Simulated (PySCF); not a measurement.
## Excited-state calculation, with input and output: C₅H₇FO

System: C₅H₇FO.
Method: TDDFT PBE0/def2-SVPD, vertical, gas phase, core orbitals frozen in the response (PySCF 2.14.0).

The geometry comes from this level: GFN2-xTB.

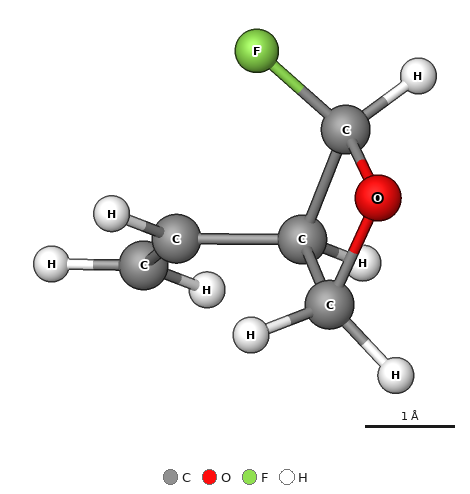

Fig. 1: The input geometry (ball-and-stick view, seen at a tilt). Bond lengths as drawn: C–C 1.32 to 1.54 Å, C–F 1.37 Å, C–H 1.08 to 1.10 Å and C–O 1.39 to 1.44 Å.

## Input file
```
{"job": {"kind": "uv", "xc": "PBE0", "basis": "def2-SVPD", "nstates": 6, "ntriplets": 2}, "charge": 0, "multiplicity": 1}
C      1.977198    -0.816263     0.845828
C      1.147102    -0.026978     0.189598
C     -0.318285    -0.265889     0.093598
C     -0.958141    -0.175286    -1.307651
O     -1.854737     0.852355    -0.860165
C     -1.244883     0.931728     0.390502
F     -0.578891     2.118106     0.550065
H      3.032345    -0.611491     0.892717
H      1.636623    -1.699460     1.361496
H      1.505087     0.859585    -0.314804
H     -0.611890    -1.158639     0.645662
H     -1.499525    -1.057877    -1.650479
H     -0.288841     0.186500    -2.091904
H     -1.943839     0.863136     1.233370
```

The first line tells a small driver script what to run in PySCF; the rest is the geometry in Å.

Run on 1 CPU thread, shared host.

Run as:
```bash
OMP_NUM_THREADS=1 python <driver script> task.json out
```

## The program's output
```
coarse grid: 11944 points
cycle   1  E = -368.9402796311  dE =  9.931e-01  |g| = 6.932e-01  |ddm| = 5.915e+00
cycle   2  E = -368.8394479240  dE =  1.008e-01  |g| = 1.031e+00  |ddm| = 2.192e+00
cycle   3  E = -369.0326445486  dE = -1.932e-01  |g| = 8.537e-02  |ddm| = 1.323e+00
cycle   4  E = -369.0338348902  dE = -1.190e-03  |g| = 4.398e-02  |ddm| = 2.039e-01
cycle   5  E = -369.0342365152  dE = -4.016e-04  |g| = 1.157e-02  |ddm| = 8.282e-02
cycle   6  E = -369.0342617004  dE = -2.519e-05  |g| = 3.535e-03  |ddm| = 2.067e-02
cycle   7  E = -369.0342645988  dE = -2.898e-06  |g| = 6.501e-04  |ddm| = 6.278e-03
final grid: 116456 points
cycle   8  E = -369.0946861367  dE = -3.480e-05  |g| = 1.066e-02  |ddm| = 1.523e-01
cycle   9  E = -369.0946625726  dE =  2.356e-05  |g| = 1.566e-02  |ddm| = 3.723e-02
cycle  10  E = -369.0947089718  dE = -4.640e-05  |g| = 1.432e-03  |ddm| = 2.034e-02
cycle  11  E = -369.0947094322  dE = -4.605e-07  |g| = 2.658e-04  |ddm| = 2.372e-03
cycle  12  E = -369.0947094425  dE = -1.027e-08  |g| = 1.367e-04  |ddm| = 4.978e-04
cycle  13  E = -369.0947094462  dE = -3.652e-09  |g| = 2.145e-05  |ddm| = 2.374e-04
cycle  14  E = -369.0947094462  dE = -8.913e-11  |g| = 1.085e-05  |ddm| = 6.854e-05
```

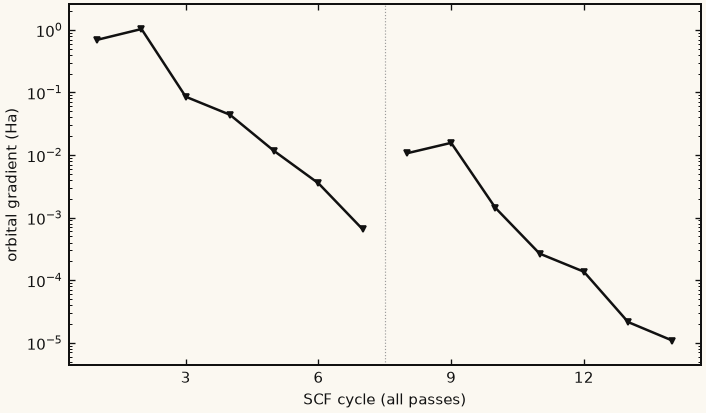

Fig. 2: Convergence of the self-consistent field: orbital gradient against the SCF cycle. The dotted line marks the change from a coarse to the final integration grid. The first 7 cycles use a coarse grid, the final grid takes over at cycle 8, and the field converges after 14 cycles in all.

```
converged SCF energy = -369.0947094462

Static polarisability (au): isotropic 62.979, principal 54.339 57.222 77.378

Singlet excitations
state   eV       nm        f      main configurations
  1   7.1021    174.6   0.07257   H-1->L 0.72, H->L 0.25
  2   7.3400    168.9   0.34324   H->L 0.60, H-1->L 0.24
  3   7.3844    167.9   0.06389   H->L+1 0.84
  4   7.7027    161.0   0.00832   H-2->L 0.70, H->L+2 0.17
  5   7.7327    160.3   0.03089   H->L+2 0.55, H-2->L 0.19, H->L+3 0.12
  6   7.8885    157.2   0.01142   H-1->L+1 0.43, H-1->L+2 0.25, H->L+3 0.25

Triplet excitations (Tamm-Dancoff, eV): 4.4001 7.0351
```

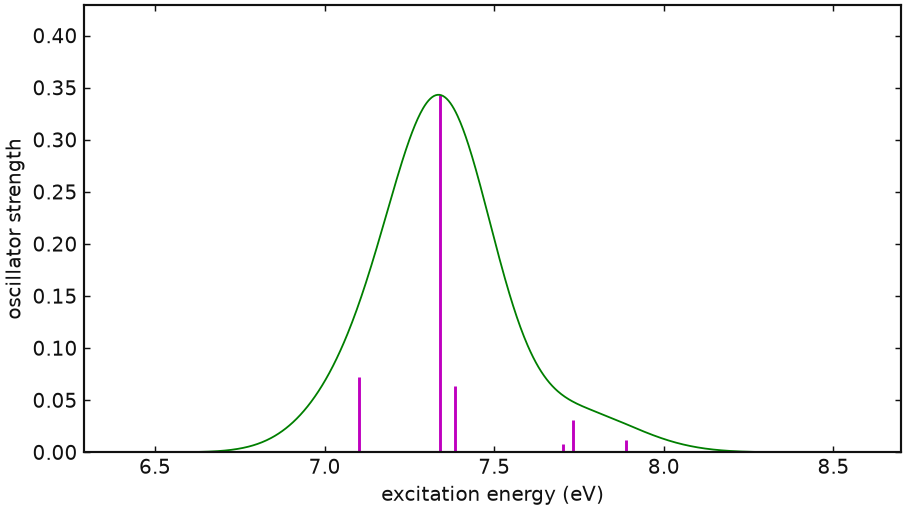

Fig. 3: Computed excitations as sticks (degenerate states added up, dark ones marked on the axis), with a Gaussian envelope of 0.35 eV full width at half maximum, scaled to the tallest. Of the 6 states the lowest lies at 7.10 eV (f = 0.073); the strongest line is at 7.34 eV, or 169 nm (f = 0.343).

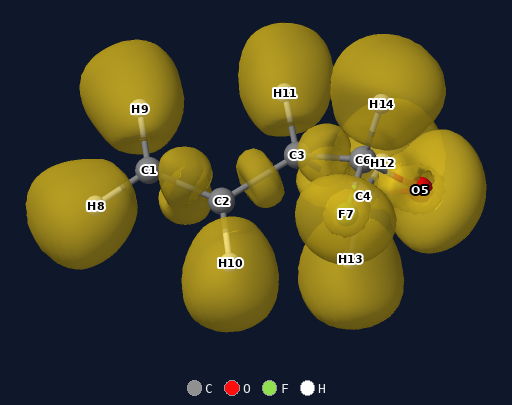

Fig. 4: Isosurface of the electron localisation function at 0.75 (yellow), seen from the side. Core shells and regions of very low density are left out. Along the contacts the grid gives the following. C–C (1.32 Å): the ELF peaks at about 0.90 between the atoms; a double or triple bond.

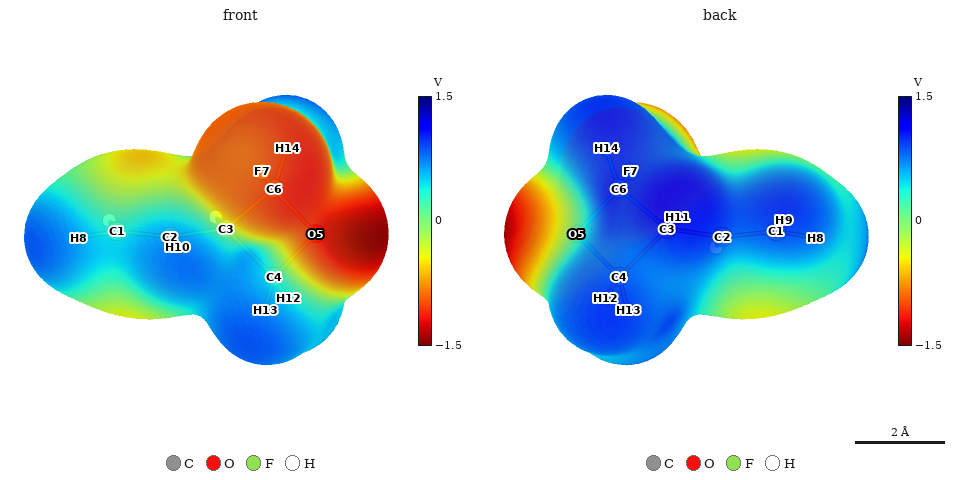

Fig. 5: The molecular electrostatic potential painted on the density surface at 0.002 e/bohr³, seen at a tilt and from behind; red is negative and blue positive.

## Results in brief

| quantity | value |
| --- | --- |
| outcome | converged |
| total energy | −369.094709 hartree |
| HOMO | −7.81 eV |
| LUMO | −0.14 eV |
| dipole moment | 2.65 D |
| mean polarisability | 62.98 a.u. |
| lowest singlet excitation | 7.10 eV |
| wall time | 45 s |
| peak memory | 0.82 GiB |

Hardware used: one thread of Intel Xeon Platinum 8259CL. The machine was shared with other jobs.
